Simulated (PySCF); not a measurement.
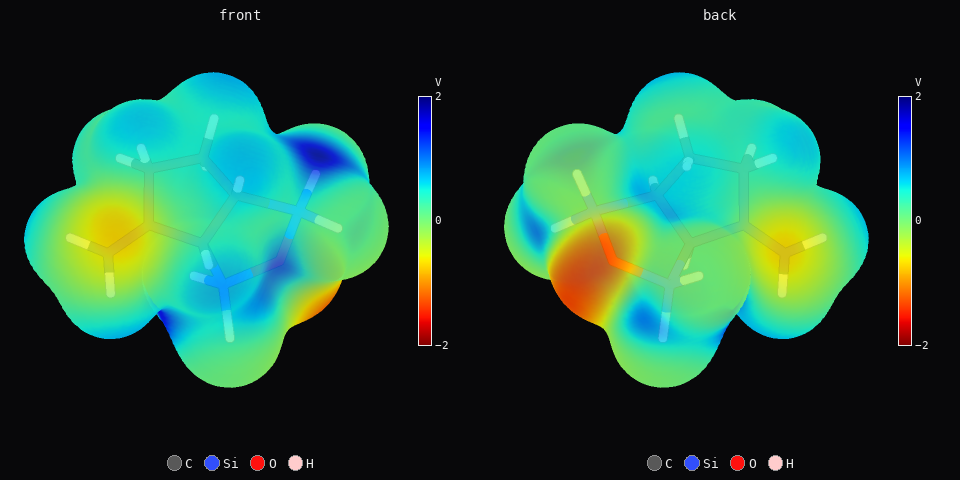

The picture shows: C6H12OSi2. The molecular electrostatic potential painted on the density surface at 0.002 e/bohr³, seen from the front and from behind; red is negative and blue positive.

Geometry: GFN2-xTB.

These are results of PySCF 2.14.0, PBE0/pcSseg-1, SCF density, gas phase, non-relativistic, not measurements.

```
atom    x (Å)    y (Å)    z (Å)
   C  -2.1246  -1.6893   0.1529
   C  -1.3393  -0.6255   0.1749
   C  -1.7436   0.7662  -0.2315
   C  -0.4180   1.5101  -0.3910
   C   0.4922   0.8790   0.6684
  Si   2.3518   1.0259   0.2664
   O   2.5274  -0.3794  -0.5603
  Si   1.3031  -1.4672  -0.6233
   C   0.0965  -0.6122   0.6008
   H  -1.7697  -2.6571   0.4648
   H  -3.1493  -1.6362  -0.1738
   H  -2.3346   1.2172   0.5718
   H  -2.3510   0.7738  -1.1370
   H  -0.0132   1.3184  -1.3880
   H  -0.5209   2.5879  -0.2643
   H   0.2178   1.2881   1.6456
   H   3.2116   0.9548   1.4434
   H   2.6834   2.0943  -0.6675
   H   1.8401  -2.7289  -0.1303
   H   0.8264  -1.5112  -2.0007
   H   0.2050  -1.0916   1.5782
```

Describe the electrostatic potential map.

Answer. The most negative region (about −1.4 V) lies over O7, the most positive (about +1.6 V) over Si6. O7 is a likely acceptor of a hydrogen bond.

The PBE0/pcSseg-1 NMR shielding run behind this (21 atoms in its input) took 3.4 min on one thread of Intel Xeon at 2.5 GHz, with a peak memory of 1 GiB. The host was shared with other jobs.
